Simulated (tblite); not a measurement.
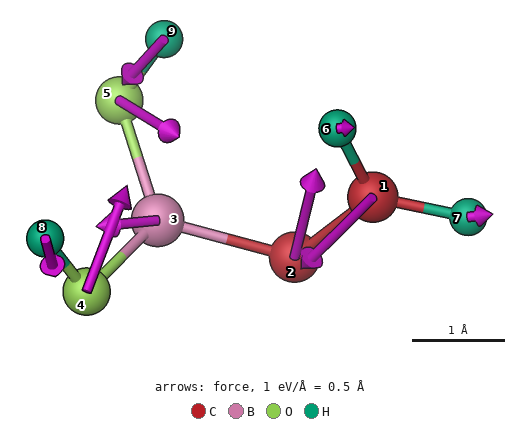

Starting geometry of C2H4BO2 (multiplicity 2) with the computed forces as purple arrows. Style: ball-and-stick. Shown at a tilt.

Method: GFN2-xTB geometry optimisation, gas phase (tblite). 

**Is this structure relaxed? If not, where do the atoms go?**

It isn't relaxed: the largest force vector, on C1, is 2.98 eV/Å. The final displacements follow the starting forces only in part (cosine between the two patterns 0.38). H6 moves most after the best rigid fit: 1.24 Å. Largest moves by element: H 1.24 Å, C 1.05 Å, B 0.55 Å, O 0.43 Å. Some distances before and after: B3–O4 1.458 → 1.362 Å, B3–O5 1.466 → 1.379 Å, C1–C2 1.348 → 1.286 Å, O5–H9 1.005 → 0.954 Å. Bond angles that change, for instance: C1–C2–B3 115.6° → 179.0°, B3–O5–H9 104.8° → 115.5°, H6–C1–H7 120.7° → 113.6°. Among other motions, groups turn about B3–O5 by about 75°, B3–O4 by about 45°. The energy falls by 1.689 eV in 63 geometry steps.

Run time: the GFN2-xTB geometry optimisation behind this (9 atoms in its input) took 0.16 s (wall time) on one thread of Arm Neoverse V2, with a peak memory of 0.18 GiB. The host was shared, so the time is rough.
